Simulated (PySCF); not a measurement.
**Atomic calculation, with input and output: Ni⁺**

Ni⁺, configuration 1s2 2s2 2p6 3s2 3p6 3d8 4s1, multiplicity 2. Computed at this level: unrestricted HF, def2-TZVPPD, non-relativistic, point nucleus (PySCF).

### Input
```python
from pyscf import gto, scf, dft, mp, cc
import basis_set_exchange as bse
mol = gto.M(atom="Ni 0 0 0", charge=1, spin=1, symmetry="D2h",
            basis=gto.basis.parse(bse.get_basis("def2-TZVPPD", elements=["Ni"], fmt="nwchem")))
mf = scf.UHF(mol)
mf.irrep_nelec = {'Ag': (5, 4), 'B1g': (1, 1), 'B2g': (1, 1), 'B3g': (1, 1), 'B1u': (2, 2), 'B2u': (2, 2), 'B3u': (2, 2)}
mf.kernel()
```

The script is an equivalent of what the driver set up; the driver started from orbitals of its own, so the log can be shorter than this script's would be, and it computed the properties (radii, ⟨L²⟩, response) afterwards. It held the occupations shell by shell, which the script's counts by irreducible representation don't always enforce.

Hardware: 1 CPU thread, shared host.

### The program's output (extracts)
```
damping factor = 0
level_shift factor = 0
DIIS = <class 'pyscf.scf.diis.CDIIS'>
diis_start_cycle = 1
diis_space = 10
diis_damp = 0
SCF conv_tol = 1e-09
SCF conv_tol_grad = None
number electrons alpha = 14  beta = 13
cycle= 1 E= -1506.57613961534  delta_E= -0.00753  |g|= 0.0347  |ddm|= 0.0318
cycle= 2 E= -1506.57628212471  delta_E= -0.000143  |g|= 0.00542  |ddm|= 0.00502
cycle= 3 E= -1506.57628679021  delta_E= -4.67e-06  |g|= 0.00172  |ddm|= 0.00178
cycle= 4 E= -1506.57628732954  delta_E= -5.39e-07  |g|= 0.000489  |ddm|= 0.00055
cycle= 5 E= -1506.57628747566  delta_E= -1.46e-07  |g|= 9.1e-05  |ddm|= 0.000507
cycle= 6 E= -1506.5762874805  delta_E= -4.83e-09  |g|= 1.36e-05  |ddm|= 0.00011
cycle= 7 E= -1506.57628748059  delta_E= -9.91e-11  |g|= 1.68e-06  |ddm|= 1.05e-05
converged SCF energy = -1506.57628748059  <S^2> = 1.7559423  2S+1 = 2.8326258
```

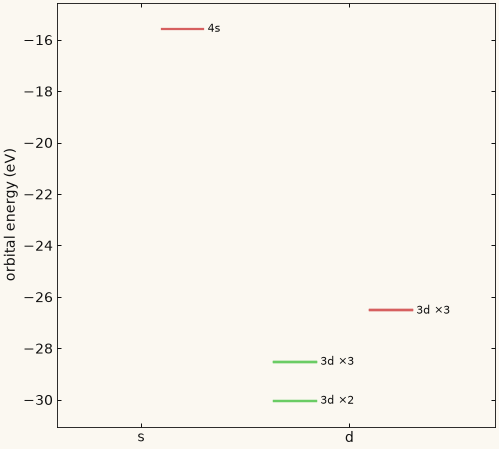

Orbital energies of the mean field, from the top down to −30.0 eV, by angular momentum, α spin at the left of each column and β at the right; ×n counts the orbitals under one label. The highest filled orbital is 4s β at −15.6 eV, the lowest empty one s α at −7.14 eV.

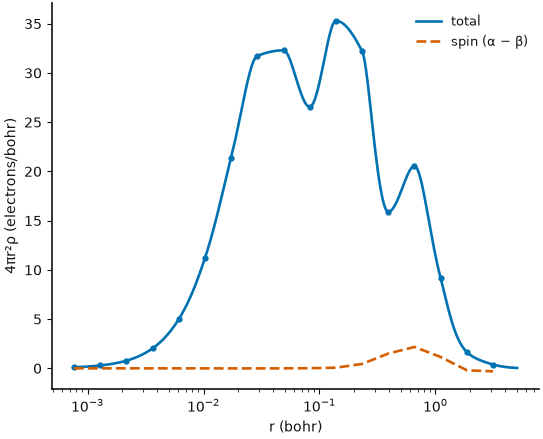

Spherically averaged radial density 4πr²ρ of the mean field and its spin part; markers are the stored points, which are sparse, and the line is a monotone interpolation between them. The largest stored value is 35.3 electrons/bohr at r = 0.14 bohr. Root-mean-square radii of the shells: 2p 0.239, 2s 0.268, 3s 0.805, 3p 0.853, 3d 1.09, 4s 2.93 bohr.

### Results in brief

```tsv
quantity	value
outcome	converged
total energy	−1506.5763 hartree
kinetic energy	1506.4522 hartree
−E/T (1 by the virial theorem at the basis-set limit)	1.0001
⟨S²⟩	1.756
⟨L²⟩	12.02
SCF iterations	7
CPU time	2.4 s (integrals apart)
```

### Remarks

This is not the ground configuration of the species. ⟨S²⟩ is 1.76 where a pure state of this multiplicity has 0.75, so the determinant is spin-contaminated.
